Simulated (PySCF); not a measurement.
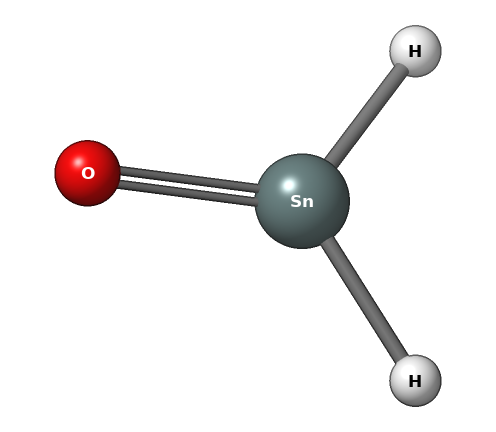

The picture shows a molecular structure as a ball-and-stick model. Double and triple bonds are drawn as two and three sticks.

Count the atoms of each element.

Answer. H₂OSn, 4 atoms: 2 hydrogen, 1 oxygen and 1 tin.

Give a SMILES string for it.

Answer. [O]=[SnH2]

How many sets of symmetry-equivalent atoms are there?

Answer. 3: 1 Sn, 1 O, 2 H.

Give the symmetry (Schoenflies symbol).

Answer. C2v.

How many bonds of each kind are drawn?

Answer. 2 Sn–H, 1 O–Sn.

More results for the same structure follow; atom numbers are the same in all pictures, views and colours differ. The geometry was computed by an optimisation with PBE0/def2-TZVP with core potentials.

**Vibrations**

Harmonic vibrations computed with RKS-based PBE0, Sn def2-TZVP with ECP28, O def2-TZVP, H def2-TZVP; scalar-relativistic core potentials; density fitting (PySCF 2.14.0) at a stationary point of the same level.

List the wavenumbers.

Answer. 6 modes: 426, 476, 690, 855, 1901, 1907 cm⁻¹.

**Dipole moment**

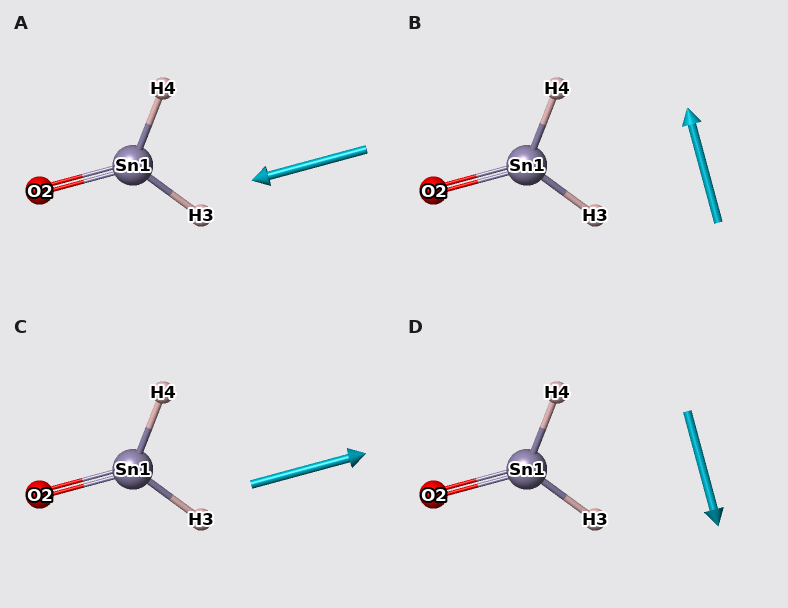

The same molecule four times, each with an arrow. Method: RKS-based PBE0, Sn def2-TZVP with ECP28, O def2-TZVP, H def2-TZVP; scalar-relativistic core potentials; density fitting (PySCF 2.14.0).

Which arrow points along the dipole moment, from the negative to the positive end?

Answer. C. The dipole moment is 4.29 D; it points from the side of O2 to the side of H3, H4 (the outermost atoms at the two ends).

**Charges**

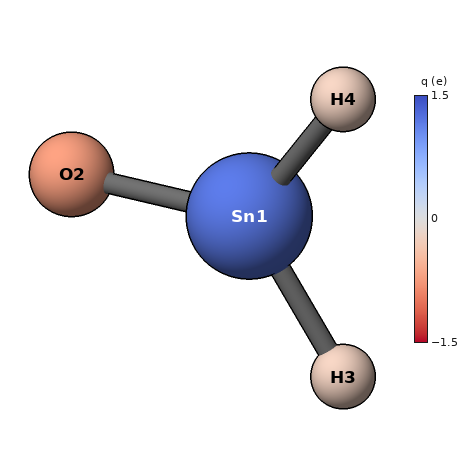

Atoms are coloured by their atomic polar tensor charges. Properties computed with RKS-based PBE0, Sn def2-TZVP with ECP28, O def2-TZVP, H def2-TZVP; scalar-relativistic core potentials; density fitting (PySCF 2.14.0).

Give the atomic polar tensor charges atom by atom.

```csv
atom,value (e)
Sn1,1.19
O2,−0.72
H3,−0.24
H4,−0.24
```

Timing: the PySCF run behind this (4 atoms in its input) took 28 s on 2 threads of Arm Neoverse V1. The host was shared with other jobs, which can slow a run.
